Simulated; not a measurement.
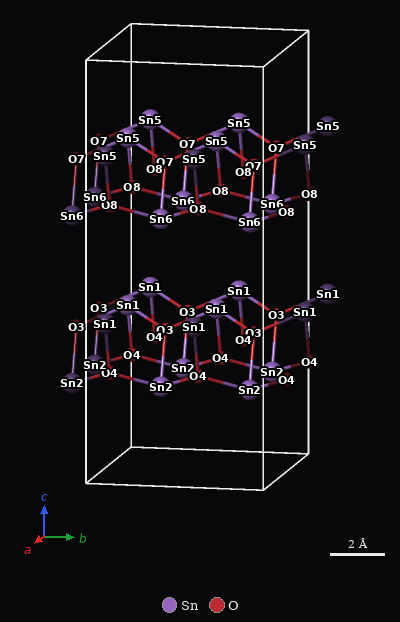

The input geometry (ball-and-stick view of the 2 × 2 repeat of the cell, with the vacuum cut short, seen slightly off an axis; neighbours outside the cell are drawn fainter; atoms are numbered from 1 in the order of the input). An atom can appear more than once, as a periodic image. Near neighbours in the periodic cell (some may lie outside the picture): Sn has 3 O at 2.15 to 2.17 Å; O has 3 Sn at 2.15 to 2.17 Å.

**Run report: SnO, geometry relaxation (part 1 of 3)**

- system: SnO (slab, 8 atoms in the cell)
- method: DFT PBE+D3(BJ), scalar-relativistic, plane waves, PAW, PAW set soft_1, no spin polarisation

The input holds or restrains some coordinates. Forces given for the steps count only the free coordinates. Figures and captions count atoms from 1; the log counts them from 0 in places.

**Input**
```yaml
crystal:
  lattice:
    - [3.935969795, 0.0, 0.0]
    - [0.0, 3.3768435155, 0.0]
    - [0.0, 0.0, 22.828044232]
  atoms:
    - { symbol: Sn, position: [0.1287884791, 0.25, 0.3137445073] }
    - { symbol: Sn, position: [0.6287884791, 0.75, 0.1971259541] }
    - { symbol: O, position: [0.4312115209, 0.75, 0.2848316858] }
    - { symbol: O, position: [-0.0687884791, 0.25, 0.2260523218] }
    - { symbol: Sn, position: [0.1287884791, 0.25, 0.591151859] }
    - { symbol: Sn, position: [0.6287884791, 0.75, 0.4745398022] }
    - { symbol: O, position: [0.4312115209, 0.75, 0.5622333659] }
    - { symbol: O, position: [-0.0687884791, 0.25, 0.503450863] }
basis:
  ecutwfc: 420
kpoints:
  mp_grid: { grid: [7, 8, 1] }
hamiltonian:
  xc: pbe
  pseudopotentials: { kind: paw, paw: { folder: soft_1 } }
  dispersion: d3bj
scf:
  occupations: { method: gaussian, width: 0.05 }
output:
  forces: true
  eigenvalues: true
relax:
  adjacent_minimum: "off"
  f_tol: 0.003
  max_steps: 20
  constraints: [{ site: 1 }, { sites: [0, 2, 3, 4, 5, 6, 7], fix: xy }]
efield:
  axis: 3
  dipole_correction: true
  ramp_width: 0.04
```

Hardware: 1 thread of Arm Neoverse V2, 24 GiB of memory available, shared host.

Launched with:
```bash
dft run input.yaml --threads 1 --pin off --max-ram 3072MiB --backend cpu --events-out ev --progress --plain --runs-dir out
```

**Log**
```
Engine: dft, aarch64-unknown-linux-gnu
Pseudopotentials: kind: paw
Pseudopotential: Sn, paw, valence charge 14, recommended cutoff 420 eV (normal), [file]
Pseudopotential: O, paw, valence charge 6, recommended cutoff 420 eV (normal), [file]
Functional definition: PBE
  parameter kappa = 0.804
  parameter beta = 0.06672455060314922
  exchange = pbe_x(kappa = kappa, mu = beta*pi^2/3)
  correlation = pbe_c(beta = beta)
Crystal: 8 atoms, lattice volume = 303.411 Å³
Basis set: ecut = 420 eV, 5987 PW (Γ), exchange–correlation on 54×48×320 points (8 copies of the dense FFT grid, shifted against one another)
Bands: 48, of which v1, the nominal top of the filled ones, is band 40 counted from 1 (39 counted from 0)
Symmetry: 2 space group operations
Space group: Pm (ITA 6), of the structure as read, at distance tolerance 6.7e-5 Å
k-points: 20 of 56 (time reversal used)
Non-local potential: Sn, projectors of the file, l = 0: 2, l = 1: 2, l = 2: 2, l = 3: 1
Non-local potential: O, projectors of the file, l = 0: 2, l = 1: 2, l = 2: 1
PAW form: soft (Blöchl's): semilocal exchange-correlation on the pseudo side does not see the compensation charge
PAW one-centre angular grid: Sn, 590 points (default); XC on 64 Gauss nodes
PAW one-centre angular grid: O, 110 points (default); XC on 64 Gauss nodes
Initial density: superposition of atomic densities (neutral atoms: chi_scale 0, normalization atom)
Initial wavefunctions: pseudopotential atomic-orbital guess
Functional: x = pbe(κ = 0.804, μ = 0.2195149727645171), c = pbe(β = 0.06672455060314922)
SCF iter   1: F=—  HF=-26375.901396 eV  |F-HF|=—  |Δ(HF+E_count)|=         —  Δρ=9.55e-2  dr2=3.26e1  ethr=3.10e-3  p=-0.000 e·Å  D=-7.46e-7 V/Å  ΔV_dip=0.00 eV  dr2_dipole=2.58e-7  V_vac-E_F(+/−)=6.09/6.09 eV  ⟨swp⟩=7.0  Hψ=3831  notcnv=0
efield: sawtooth ramp at fractional position 0.8741 (placed from the atoms, in the widest stretch of the axis that holds none; the zero of the levels goes with the place), width 0.0400; the density the first Hamiltonian is built on has a dipole p = -0.000 e·Å; the dipole correction subtracts the counter field D = -7.46e-7 V/Å, which shifts the + side's vacuum level by +0.00 eV against the − side's; the planar-averaged density in the ramp window peaks in size at 2.5e-6 e/Å³
preconditioner: auto → Resta (q_TF=auto, 2.185 Å⁻¹)  ε∞=2.1  [insulator: Δε(μ)=2.678 eV  Ē_g=17.971 eV  σ=0.050 eV  W_gap=1.00  n_scr=54 (ndim 8)  ℏωp=19.1 eV  f_vac=0.447  D(μ)=0.00/eV (n_scr^D=0)  ε∞_Penn≈2.1  vacuum switching on, ρ_ref=2.3e-2 e/Å³]
SCF iter   2: F=—  HF=-26369.801748 eV  |F-HF|=—  |Δ(HF+E_count)|=    6.10e0  Δρ=6.73e-2  dr2=9.74e0  ethr=3.10e-3  p=-0.000 e·Å  D=-1.54e-4 V/Å  ΔV_dip=0.00 eV  dr2_dipole=6.49e-7  V_vac-E_F(+/−)=3.48/3.48 eV  ⟨swp⟩=5.0  Hψ=2569  notcnv=0  defer=65
SCF iter   3: F=—  HF=-26367.989071 eV  |F-HF|=—  |Δ(HF+E_count)|=    1.81e0  Δρ=1.49e-2  dr2=6.04e-1  ethr=3.10e-3  p=-0.000 e·Å  D=-1.84e-5 V/Å  ΔV_dip=0.00 eV  dr2_dipole=8.92e-9  V_vac-E_F(+/−)=4.55/4.55 eV  ⟨swp⟩=3.2  Hψ=1727  notcnv=0  defer=59
SCF iter   4: F=—  HF=-26367.932970 eV  |F-HF|=—  |Δ(HF+E_count)|=   5.61e-2  Δρ=5.97e-3  dr2=2.14e-1  ethr=7.54e-4  p=-0.000 e·Å  D=-1.72e-4 V/Å  ΔV_dip=0.00 eV  dr2_dipole=4.90e-7  V_vac-E_F(+/−)=3.76/3.75 eV  ⟨swp⟩=3.2  Hψ=1479  notcnv=0  defer=60
SCF iter   5: F=—  HF=-26367.897256 eV  |F-HF|=—  |Δ(HF+E_count)|=   3.57e-2  Δρ=2.54e-3  dr2=3.18e-2  ethr=2.67e-4  p=-0.000 e·Å  D=-3.63e-6 V/Å  ΔV_dip=0.00 eV  dr2_dipole=2.39e-8  V_vac-E_F(+/−)=4.05/4.05 eV  ⟨swp⟩=2.8  Hψ=1246  notcnv=0  defer=60
SCF iter   6: F=—  HF=-26367.891357 eV  |F-HF|=—  |Δ(HF+E_count)|=   5.90e-3  Δρ=9.32e-4  dr2=3.25e-3  ethr=3.97e-5  p=-0.000 e·Å  D=-5.09e-5 V/Å  ΔV_dip=0.00 eV  dr2_dipole=5.32e-9  V_vac-E_F(+/−)=4.09/4.08 eV  ⟨swp⟩=2.0  Hψ=1247  notcnv=0  defer=60
SCF iter   7: F=—  HF=-26367.891297 eV  |F-HF|=—  |Δ(HF+E_count)|=   5.97e-5  Δρ=7.37e-4  dr2=2.17e-3  ethr=4.06e-6  p=-0.000 e·Å  D=-4.73e-5 V/Å  ΔV_dip=0.00 eV  dr2_dipole=4.11e-9  V_vac-E_F(+/−)=4.13/4.13 eV  ⟨swp⟩=2.1  Hψ=1350  notcnv=0  defer=60
SCF iter   8: F=—  HF=-26367.891035 eV  |F-HF|=—  |Δ(HF+E_count)|=   2.62e-4  Δρ=3.90e-4  dr2=7.05e-4  ethr=2.71e-6  p=-0.000 e·Å  D=-3.12e-5 V/Å  ΔV_dip=0.00 eV  dr2_dipole=2.92e-10  V_vac-E_F(+/−)=4.13/4.13 eV  ⟨swp⟩=1.9  Hψ=1024  notcnv=0  defer=60
SCF iter   9: F=—  HF=-26367.890902 eV  |F-HF|=—  |Δ(HF+E_count)|=   1.33e-4  Δρ=5.08e-5  dr2=1.12e-5  ethr=8.82e-7  p=-0.000 e·Å  D=-3.88e-5 V/Å  ΔV_dip=0.00 eV  dr2_dipole=4.95e-10  V_vac-E_F(+/−)=4.12/4.12 eV  ⟨swp⟩=2.0  Hψ=1177  notcnv=0  defer=60
SCF iter  10: F=—  HF=-26367.890911 eV  |F-HF|=—  |Δ(HF+E_count)|=   9.11e-6  Δρ=8.73e-6  dr2=1.87e-7  ethr=2.81e-10  p=-0.000 e·Å  D=-2.69e-5 V/Å  ΔV_dip=0.00 eV  dr2_dipole=1.73e-9  V_vac-E_F(+/−)=4.12/4.12 eV  ⟨swp⟩=14.5  Hψ=5965  notcnv=0
SCF iter  11: F=-26367.890911 eV  HF=-26367.890911 eV  |F-HF|=2.71e-8  |Δ(HF+E_count)|=   9.76e-8  Δρ=2.63e-6  dr2=2.64e-8  ethr=2.34e-10  p=-0.000 e·Å  D=-4.88e-5 V/Å  ΔV_dip=0.00 eV  dr2_dipole=6.67e-9  V_vac-E_F(+/−)=4.12/4.12 eV  ⟨swp⟩=3.5  Hψ=3506  notcnv=0
SCF 1 converged in 11 iterations: F = -26367.890911 eV  dr2 = 2.64e-8
  greatest PAW one-centre occupation: 0.993 electrons in one spin orbital (limit 2), on the Sn atom at site 0 (counted from 0), in its partial waves of l = 2
relax step   1: F+E_penalty+E_count = -26367.89091127 eV  Δ(F+E_penalty+E_count) = +0.000e0 eV  max|allowed force component| = 1.367e-1 eV/Å  Δτ_max = 0.0000 Å  (11 SCF iters, dr2 threshold 2.25e-7 eV, accepted)
Initial density: handed on by an earlier stage of this run
Initial wavefunctions: those handed on with the density
iter 1 solved again at ethr=3.57e-4 eV; its pass at ethr=3.10e-3 eV (dr2=2.86e-1 eV) is discarded
SCF iter   1: F=—  HF=-26367.991769 eV  |F-HF|=—  |Δ(HF+E_count)|=         —  Δρ=1.01e-2  dr2=2.86e-1  ethr=3.57e-4  p=-0.000 e·Å  D=-4.80e-5 V/Å  ΔV_dip=0.00 eV  dr2_dipole=2.16e-4  V_vac-E_F(+/−)=4.15/4.14 eV  ⟨swp⟩=1.1  Hψ=3870  notcnv=0  defer=58
efield: sawtooth ramp at fractional position 0.8741 (handed on by an earlier solve), width 0.0400; the density the first Hamiltonian is built on has a dipole p = -0.000 e·Å; the dipole correction subtracts the counter field D = -4.80e-5 V/Å, which shifts the + side's vacuum level by +0.00 eV against the − side's; the planar-averaged density in the ramp window peaks in size at 8.0e-7 e/Å³
preconditioner: auto → Resta (q_TF=auto, 2.185 Å⁻¹)  ε∞=2.2  [insulator: Δε(μ)=2.280 eV  Ē_g=17.491 eV  σ=0.050 eV  W_gap=1.00  n_scr=54 (ndim 8)  ℏωp=19.1 eV  f_vac=0.468  D(μ)=0.00/eV (n_scr^D=0)  ε∞_Penn≈2.2  vacuum switching on, ρ_ref=2.2e-2 e/Å³]
SCF iter   2: F=—  HF=-26367.923763 eV  |F-HF|=—  |Δ(HF+E_count)|=   6.80e-2  Δρ=5.21e-3  dr2=6.11e-2  ethr=3.57e-4  p=0.004 e·Å  D=2.16e-3 V/Å  ΔV_dip=-0.05 eV  dr2_dipole=6.79e-6  V_vac-E_F(+/−)=4.01/4.06 eV  ⟨swp⟩=2.0  Hψ=1354  notcnv=0  defer=58
SCF iter   3: F=—  HF=-26367.923537 eV  |F-HF|=—  |Δ(HF+E_count)|=   2.26e-4  Δρ=3.96e-3  dr2=4.51e-2  ethr=7.64e-5  p=-0.002 e·Å  D=-1.20e-3 V/Å  ΔV_dip=0.03 eV  dr2_dipole=7.52e-5  V_vac-E_F(+/−)=4.17/4.14 eV  ⟨swp⟩=2.1  Hψ=1406  notcnv=0  defer=58
SCF iter   4: F=—  HF=-26367.915820 eV  |F-HF|=—  |Δ(HF+E_count)|=   7.72e-3  Δρ=9.33e-4  dr2=1.50e-3  ethr=5.64e-5  p=-0.005 e·Å  D=-2.83e-3 V/Å  ΔV_dip=0.06 eV  dr2_dipole=9.38e-5  V_vac-E_F(+/−)=4.13/4.07 eV  ⟨swp⟩=2.0  Hψ=1551  notcnv=0  defer=59
SCF iter   5: F=—  HF=-26367.916135 eV  |F-HF|=—  |Δ(HF+E_count)|=   3.15e-4  Δρ=2.81e-4  dr2=6.29e-4  ethr=1.88e-6  p=0.002 e·Å  D=1.31e-3 V/Å  ΔV_dip=-0.03 eV  dr2_dipole=1.90e-4  V_vac-E_F(+/−)=4.07/4.10 eV  ⟨swp⟩=2.0  Hψ=1477  notcnv=0  defer=59
SCF iter   6: F=—  HF=-26367.916086 eV  |F-HF|=—  |Δ(HF+E_count)|=   4.89e-5  Δρ=9.33e-5  dr2=2.04e-5  ethr=7.87e-7  p=-0.002 e·Å  D=-1.18e-3 V/Å  ΔV_dip=0.03 eV  dr2_dipole=5.12e-8  V_vac-E_F(+/−)=4.11/4.08 eV  ⟨swp⟩=2.0  Hψ=1171  notcnv=0  defer=59
SCF iter   7: F=—  HF=-26367.916090 eV  |F-HF|=—  |Δ(HF+E_count)|=   3.71e-6  Δρ=4.89e-5  dr2=5.49e-6  ethr=2.55e-8  p=-0.002 e·Å  D=-1.16e-3 V/Å  ΔV_dip=0.03 eV  dr2_dipole=1.75e-8  V_vac-E_F(+/−)=4.11/4.08 eV  ⟨swp⟩=2.0  Hψ=1333  notcnv=0  defer=59
SCF iter   8: F=—  HF=-26367.916091 eV  |F-HF|=—  |Δ(HF+E_count)|=   1.42e-6  Δρ=1.91e-5  dr2=1.33e-6  ethr=6.87e-9  p=-0.002 e·Å  D=-1.06e-3 V/Å  ΔV_dip=0.02 eV  dr2_dipole=1.03e-7  V_vac-E_F(+/−)=4.11/4.08 eV  ⟨swp⟩=2.0  Hψ=1229  notcnv=0  defer=59
SCF iter   9: F=-26367.916092 eV  HF=-26367.916092 eV  |F-HF|=2.66e-9  |Δ(HF+E_count)|=   3.22e-7  Δρ=7.04e-6  dr2=1.39e-7  ethr=1.46e-9  p=-0.002 e·Å  D=-1.12e-3 V/Å  ΔV_dip=0.03 eV  dr2_dipole=3.59e-9  V_vac-E_F(+/−)=4.11/4.08 eV  ⟨swp⟩=12.8  Hψ=4330  notcnv=0
SCF 2 converged in 9 iterations: F = -26367.916092 eV  dr2 = 1.39e-7
  greatest PAW one-centre occupation: 0.993 electrons in one spin orbital (limit 2), on the Sn atom at site 5 (counted from 0), in its partial waves of l = 2
relax step   2: F+E_penalty+E_count = -26367.91609154 eV  Δ(F+E_penalty+E_count) = -2.518e-2 eV  max|allowed force component| = 8.057e-2 eV/Å  Δτ_max = 0.1948 Å  (9 SCF iters, dr2 threshold 1.17e-6 eV, accepted)
iter 1 solved again at ethr=3.95e-4 eV; its pass at ethr=3.10e-3 eV (dr2=3.16e-1 eV) is discarded
SCF iter   1: F=—  HF=-26368.021944 eV  |F-HF|=—  |Δ(HF+E_count)|=         —  Δρ=1.05e-2  dr2=3.15e-1  ethr=3.95e-4  p=-0.002 e·Å  D=-1.12e-3 V/Å  ΔV_dip=0.03 eV  dr2_dipole=3.48e-4  V_vac-E_F(+/−)=4.14/4.11 eV  ⟨swp⟩=1.1  Hψ=4017  notcnv=0  defer=63
efield: sawtooth ramp at fractional position 0.8741 (handed on by an earlier solve), width 0.0400; the density the first Hamiltonian is built on has a dipole p = -0.002 e·Å; the dipole correction subtracts the counter field D = -1.12e-3 V/Å, which shifts the + side's vacuum level by +0.03 eV against the − side's; the planar-averaged density in the ramp window peaks in size at 2.6e-6 e/Å³
preconditioner: auto → Resta (q_TF=auto, 2.185 Å⁻¹)  ε∞=2.2  [insulator: Δε(μ)=2.193 eV  Ē_g=17.520 eV  σ=0.050 eV  W_gap=1.00  n_scr=54 (ndim 8)  ℏωp=19.1 eV  f_vac=0.477  D(μ)=0.00/eV (n_scr^D=0)  ε∞_Penn≈2.2  vacuum switching on, ρ_ref=2.2e-2 e/Å³]
SCF iter   2: F=—  HF=-26367.945735 eV  |F-HF|=—  |Δ(HF+E_count)|=   7.62e-2  Δρ=5.40e-3  dr2=6.62e-2  ethr=3.93e-4  p=0.003 e·Å  D=2.07e-3 V/Å  ΔV_dip=-0.05 eV  dr2_dipole=1.05e-6  V_vac-E_F(+/−)=4.01/4.06 eV  ⟨swp⟩=2.0  Hψ=1348  notcnv=0  defer=63
SCF iter   3: F=—  HF=-26367.945392 eV  |F-HF|=—  |Δ(HF+E_count)|=   3.44e-4  Δρ=4.09e-3  dr2=5.00e-2  ethr=8.27e-5  p=-0.002 e·Å  D=-9.71e-4 V/Å  ΔV_dip=0.02 eV  dr2_dipole=2.28e-4  V_vac-E_F(+/−)=4.16/4.14 eV  ⟨swp⟩=2.1  Hψ=1398  notcnv=0  defer=63
SCF iter   4: F=—  HF=-26367.936963 eV  |F-HF|=—  |Δ(HF+E_count)|=   8.43e-3  Δρ=9.81e-4  dr2=1.73e-3  ethr=6.25e-5  p=-0.006 e·Å  D=-3.56e-3 V/Å  ΔV_dip=0.08 eV  dr2_dipole=1.59e-4  V_vac-E_F(+/−)=4.14/4.06 eV  ⟨swp⟩=2.0  Hψ=1483  notcnv=0  defer=64
SCF iter   5: F=—  HF=-26367.937313 eV  |F-HF|=—  |Δ(HF+E_count)|=   3.50e-4  Δρ=2.69e-4  dr2=6.38e-4  ethr=2.16e-6  p=0.002 e·Å  D=1.43e-3 V/Å  ΔV_dip=-0.03 eV  dr2_dipole=2.73e-4  V_vac-E_F(+/−)=4.07/4.10 eV  ⟨swp⟩=2.0  Hψ=1495  notcnv=0  defer=64
SCF iter   6: F=—  HF=-26367.937213 eV  |F-HF|=—  |Δ(HF+E_count)|=   1.00e-4  Δρ=9.11e-5  dr2=2.00e-5  ethr=7.97e-7  p=-0.003 e·Å  D=-1.53e-3 V/Å  ΔV_dip=0.03 eV  dr2_dipole=1.78e-7  V_vac-E_F(+/−)=4.11/4.08 eV  ⟨swp⟩=2.0  Hψ=1137  notcnv=0  defer=64
SCF iter   7: F=—  HF=-26367.937223 eV  |F-HF|=—  |Δ(HF+E_count)|=   9.89e-6  Δρ=4.96e-5  dr2=6.07e-6  ethr=2.50e-8  p=-0.002 e·Å  D=-1.46e-3 V/Å  ΔV_dip=0.03 eV  dr2_dipole=1.16e-8  V_vac-E_F(+/−)=4.11/4.08 eV  ⟨swp⟩=2.0  Hψ=1350  notcnv=0  defer=64
SCF iter   8: F=—  HF=-26367.937224 eV  |F-HF|=—  |Δ(HF+E_count)|=   1.19e-6  Δρ=1.70e-5  dr2=1.10e-6  ethr=7.59e-9  p=-0.002 e·Å  D=-1.37e-3 V/Å  ΔV_dip=0.03 eV  dr2_dipole=4.70e-8  V_vac-E_F(+/−)=4.11/4.08 eV  ⟨swp⟩=2.0  Hψ=1219  notcnv=0  defer=64
SCF iter   9: F=-26367.937224 eV  HF=-26367.937224 eV  |F-HF|=6.77e-9  |Δ(HF+E_count)|=   2.72e-7  Δρ=6.79e-6  dr2=1.17e-7  ethr=5.07e-10  p=-0.002 e·Å  D=-1.42e-3 V/Å  ΔV_dip=0.03 eV  dr2_dipole=3.65e-9  V_vac-E_F(+/−)=4.11/4.08 eV  ⟨swp⟩=13.2  Hψ=4553  notcnv=0
SCF 3 converged in 9 iterations: F = -26367.937224 eV  dr2 = 1.17e-7
relax step   3: F+E_penalty+E_count = -26367.93722437 eV  Δ(F+E_penalty+E_count) = -2.113e-2 eV  max|allowed force component| = 3.767e-2 eV/Å  Δτ_max = 0.1991 Å  (9 SCF iters, dr2 threshold 4.06e-7 eV, accepted)
iter 1 solved again at ethr=3.82e-4 eV; its pass at ethr=3.10e-3 eV (dr2=3.05e-1 eV) is discarded
```

Time and hardware: the PBE+D3(BJ) relaxation behind this (8 atoms in its input) took 4.2 min (wall time) on one thread of Arm Neoverse V2. The machine was shared with other jobs. The program was a development build.
